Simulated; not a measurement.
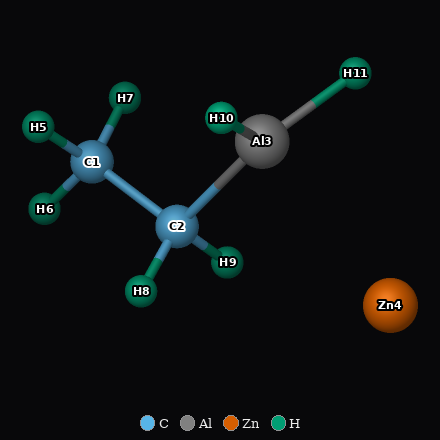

The system is C₂H₇AlZn; the picture shows the reference structure. First axis: dihedral C1–C2–Al3–Zn4. Second axis: dihedral H5–C1–C2–Al3. Nothing is relaxed (all other coordinates rigid). The grid has 9 × 9 points. Points are written as (first, second). Energies are in cm⁻¹, from the lowest grid point. The calculation used an electronic-structure code, RKS B3LYP-D4/def2-SVP.

Its coordinates:

```csv
atom,x (Å),y (Å),z (Å)
C,-0.5670,1.4580,0.3320
C,-0.3221,-0.0480,0.5562
Al,0.7683,-0.8466,-0.8966
Zn,0.7650,-3.4343,0.1849
H,0.3779,2.0274,0.2912
H,-1.1738,1.9069,1.1385
H,-1.1024,1.6520,-0.6137
H,0.1802,-0.2004,1.5287
H,-1.2914,-0.5736,0.6294
H,2.3581,-0.7088,-0.8669
H,0.0726,-1.2896,-2.2631
```

Range: dihedral C1–C2–Al3–Zn4 from −180 to 140°; dihedral H5–C1–C2–Al3 from −150.0 to 30.0°.

**What landscape does the calculation give?**

The lowest grid point is at (−60°, −60.0°). The same energy is found at (60°, −60.0°). Some other grid points that lie below all their computed neighbours, which need not make them true minima: (−180°, −60.0°) (282 cm⁻¹ higher). The highest grid point, (−20°, 7.5°), lies 2131 cm⁻¹ above the lowest.

| dihedral H5–C1–C2–Al3 ↓, dihedral C1–C2–Al3–Zn4 → | −180 | −140 | −100 | −60 | −20 | 20 | 60 | 100 | 140 |
| --- | --- | --- | --- | --- | --- | --- | --- | --- | --- |
| 30.0 | 795 | 920 | 804 | 565 | 1613 | 950 | 441 | 786 | 965 |
| 7.5 | 1271 | 1396 | 1241 | 1005 | 2131 | 1845 | 957 | 1233 | 1411 |
| −15.0 | 1158 | 1313 | 1128 | 821 | 1569 | 2084 | 913 | 1140 | 1277 |
| −37.5 | 598 | 775 | 605 | 251 | 687 | 1274 | 366 | 619 | 731 |
| −60.0 | 282 | 448 | 315 | 0 | 494 | 496 | 0 | 315 | 447 |
| −82.5 | 595 | 728 | 616 | 362 | 1268 | 683 | 248 | 601 | 771 |
| −105.0 | 1156 | 1275 | 1138 | 911 | 2082 | 1563 | 818 | 1126 | 1310 |
| −127.5 | 1272 | 1413 | 1235 | 959 | 1850 | 2131 | 1006 | 1242 | 1397 |
| −150.0 | 798 | 968 | 789 | 444 | 955 | 1619 | 568 | 807 | 923 |

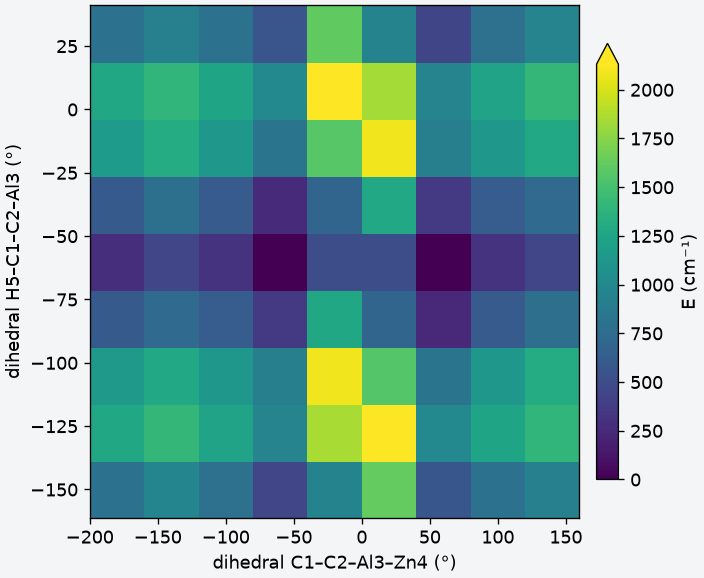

The picture shows one coloured cell a grid point, one colour for all values above the top of the scale.

Time for the 81 points that were run: 10 min on 1 thread of Arm Neoverse V2, on a shared host.
